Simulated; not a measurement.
# How the atoms sit in ZnSnN₂

ZnSnN₂, tetragonal, space group P4̄m2 (No. 115), with a = 3.414 Å and c = 4.764 Å. This is the relaxed structure, by PBE.

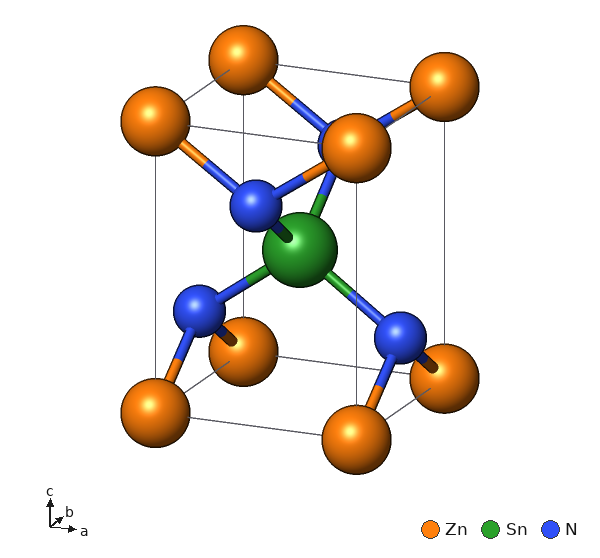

An atom on a face belongs half to this cell, one on an edge a quarter and one at a corner an eighth, since the neighbouring cells share it. That gives:

| element | place | drawn | share of each | atoms |
| --- | --- | --- | --- | --- |
| Zn | at a corner | 8 | 1/8 | 1 |
| Sn | inside | 1 | 1 | 1 |
| N | on a face | 4 | 1/2 | 2 |

So the cell holds 1 Zn, 1 Sn and 2 N, which is one formula unit of ZnSnN₂.

Its volume is 55.51 Å³ and the atoms in it weigh 212.10 u, so the density is 212.10 × 1.6605 / 55.51 = 6.34 g/cm³.

This arrangement was built for the calculation; it isn't taken from a measured crystal.

Cost of the run (cell relaxation, PBE, ZnSnN2, 4 atoms, k-mesh 12×12×10, cutoff 420 eV): 95 s of wall time on 2 threads of Intel Xeon Platinum 8488C (Sapphire Rapids), shared host.
